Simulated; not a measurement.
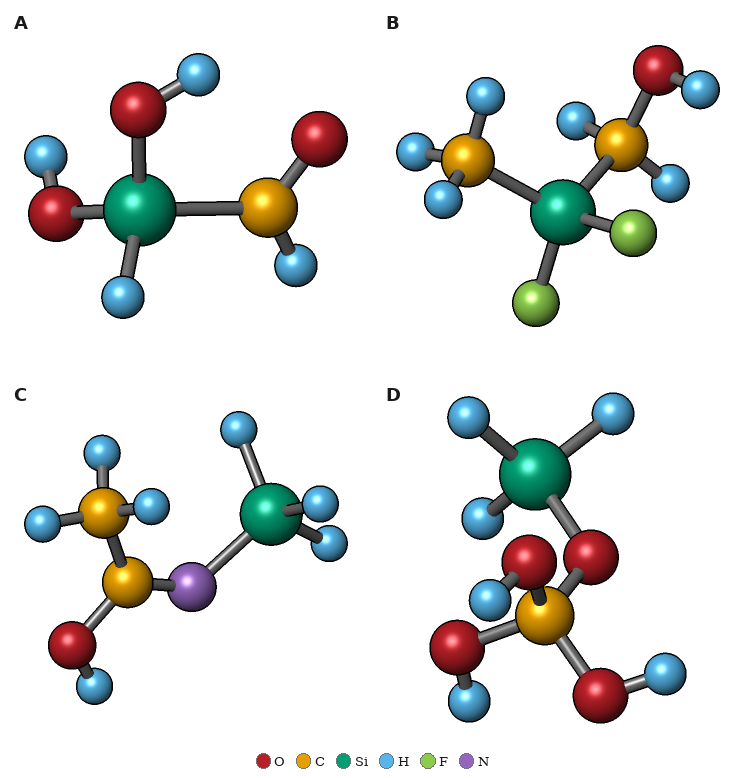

Source: calculation with the program.

Match each picture to its SMILES.
(1) C[Si](F)(F)CO
(2) C/C(O)=N\[SiH3]
(3) O=C[SiH](O)O
(4) OC(O)(O)O[SiH3]

Answer. A is (3), B is (1), C is (2), D is (4).

Time and hardware: 4 timed runs behind this (inputs of 9 to 12 atoms) needed 13 to 66 s of wall time each, on 2 to 4 threads of various Arm Neoverse processors. The hosts were shared, so the times are rough. The program was a development build.
